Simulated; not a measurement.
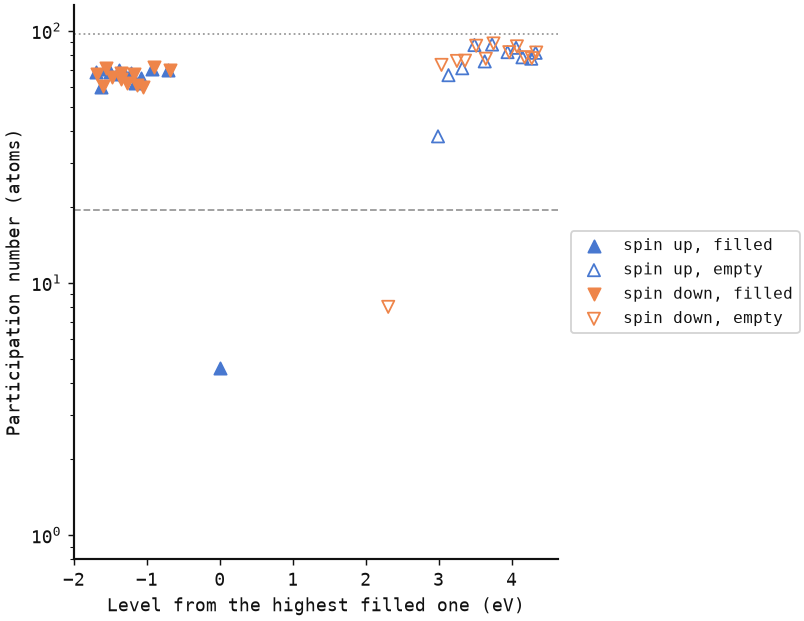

Describe the figure.

Levels near the gap of a 97-atom cell against the number of atoms over which each spreads (dotted: all atoms; dashed: a fifth of them). Host SiC with interstitial F. System: Si$_{48}$C$_{48}$F (defect cell), 97 atoms in the cell. Computed with an electronic-structure code: DFT, HSE06, PAW, plane waves, one k point, (0.25, 0.25, 0.25).

2 of the 48 levels shown spread over less than a fifth of the cell: 0.00 eV (spin up, filled, over about 5 atoms, mostly C) and 2.31 eV (spin down, empty, over about 8 atoms, mostly C). The lowest empty level lies 2.31 eV above the highest filled one. The cell's moment is 1.0 μB.

One k point in a finite cell, so levels carry errors of tenths of an eV.

The HSE06 single point behind this (97 atoms in its input) took 20 min of wall time on 7 threads of Arm Neoverse V2. The host was shared with other jobs. The program was a development build.
